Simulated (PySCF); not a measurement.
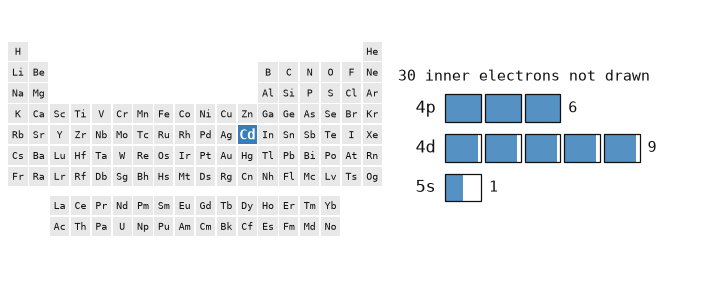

**Figure 1.** Left, the place of cadmium in the periodic table; right, the outer shells of the nominal configuration: a box for each of the 2l + 1 orbitals, shaded by the share of the shell that is filled, with the electron count at the right.

# Run report: Cd²⁺, atomic calculation

Cd²⁺, configuration 1s2 2s2 2p6 3s2 3p6 3d10 4s2 4p6 4d9 5s1, multiplicity 1. Computed at this level: unrestricted PW91, aug-cc-pVTZ-PP with ECP28, scalar-relativistic core potential (PySCF).

Input file:
```python
from pyscf import gto, scf, dft, mp, cc
mol = gto.M(atom="Cd 0 0 0", charge=2, spin=0, symmetry="D2h",
            basis="aug-cc-pVTZ-PP",
            ecp="aug-cc-pVTZ-PP")
mf = dft.UKS(mol, xc="PW91,PW91")
mf.irrep_nelec = {'Ag': (3, 3), 'B1g': (1, 1), 'B2g': (1, 1), 'B3g': (1, 1), 'B1u': (1, 1), 'B2u': (1, 1), 'B3u': (1, 1)}
mf.kernel()
```

The script is an equivalent of what the driver set up; the driver started from orbitals of its own, so the log can be shorter than this script's would be, and it computed the properties (radii, ⟨L²⟩, response) afterwards. It held the occupations shell by shell, which the script's counts by irreducible representation don't always enforce.

Output (extracts):
```
damping factor = 0
level_shift factor = 0
DIIS = <class 'pyscf.scf.diis.CDIIS'>
diis_start_cycle = 1
diis_space = 10
diis_damp = 0
SCF conv_tol = 1e-09
SCF conv_tol_grad = None
number electrons alpha = 9  beta = 9
XC functionals = PW91,PW91
    J. P. Perdew. In P. Ziesche and H. Eschrig, editors, Proceedings of the 75. WE-Heraeus-Seminar and 21st Annual International Symposium on Electronic Structure of Solids, 11. Berlin, 1991. Akademie Verlag.
    J. P. Perdew, J. A. Chevary, S. H. Vosko, K. A. Jackson, M. R. Pederson, D. J. Singh, and C. Fiolhais.,  Phys. Rev. B 46, 6671 (1992)
    J. P. Perdew, J. A. Chevary, S. H. Vosko, K. A. Jackson, M. R. Pederson, D. J. Singh, and C. Fiolhais.,  Phys. Rev. B 48, 4978 (1993)
    J. P. Perdew. In P. Ziesche and H. Eschrig, editors, Proceedings of the 75. WE-Heraeus-Seminar and 21st Annual International Symposium on Electronic Structure of Solids, 11. Berlin, 1991. Akademie Verlag.
    J. P. Perdew, J. A. Chevary, S. H. Vosko, K. A. Jackson, M. R. Pederson, D. J. Singh, and C. Fiolhais.,  Phys. Rev. B 46, 6671 (1992)
    J. P. Perdew, J. A. Chevary, S. H. Vosko, K. A. Jackson, M. R. Pederson, D. J. Singh, and C. Fiolhais.,  Phys. Rev. B 48, 4978 (1993)
cycle= 1 E= -166.476336958588  delta_E= -0.0107  |g|= 0.0597  |ddm|= 0.208
cycle= 2 E= -166.476445594802  delta_E= -0.000109  |g|= 0.0563  |ddm|= 0.0468
cycle= 3 E= -166.477066456316  delta_E= -0.000621  |g|= 0.00386  |ddm|= 0.0251
cycle= 4 E= -166.477068948645  delta_E= -2.49e-06  |g|= 0.000149  |ddm|= 0.00166
cycle= 5 E= -166.477068953934  delta_E= -5.29e-09  |g|= 2.05e-05  |ddm|= 7.91e-05
cycle= 6 E= -166.47706895404  delta_E= -1.06e-10  |g|= 6.2e-07  |ddm|= 1.05e-05
converged SCF energy = -166.47706895404  <S^2> = 1.0011855  2S+1 = 2.237128
```

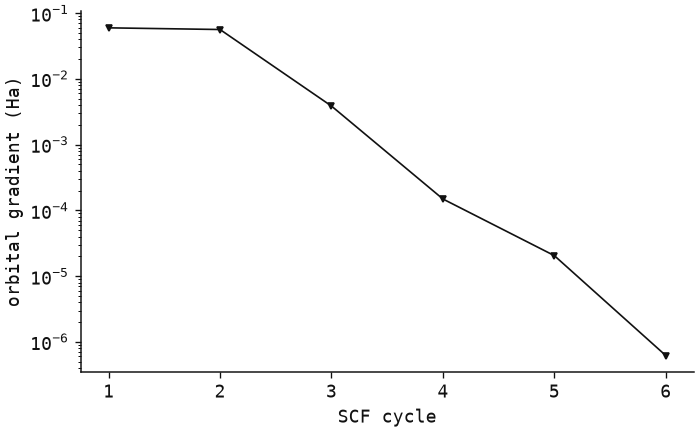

**Figure 2.** Convergence: orbital gradient against the SCF cycle. The residual falls almost steadily, with no more than small rises or pauses. It goes from 0.060 to 6.2×10⁻⁷ in 6 steps.

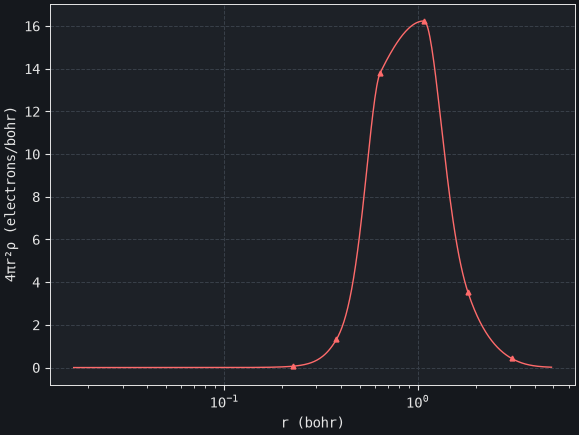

**Figure 3.** Spherically averaged radial density 4πr²ρ of the mean field (valence electrons alone, under a core potential); markers are the stored points, which are sparse, and the line is a monotone interpolation between them. The largest stored value is 16.2 electrons/bohr at r = 1.1 bohr. Root-mean-square radii of the shells: 4s 0.937, 4p 1.03, 4d 1.33, 5s 2.55 bohr.

Key numbers:

- outcome: converged
- total energy (valence electrons, under a core potential): −166.477069 hartree
- ⟨S²⟩: 1.001
- ⟨L²⟩: 6.01
- SCF iterations: 6
- hardware: 1 CPU thread, shared host
- CPU time: 1.4 s (integrals apart)

Notes:

The driver held the occupations shell by shell, and empty d levels lie below the filled 5s. The script shown fixes the counts by irreducible representation only, so by itself it can fall to another configuration. This is not the ground configuration of the species. ⟨S²⟩ is 1.00 where a pure state of this multiplicity has 0.00, so the determinant is spin-contaminated.
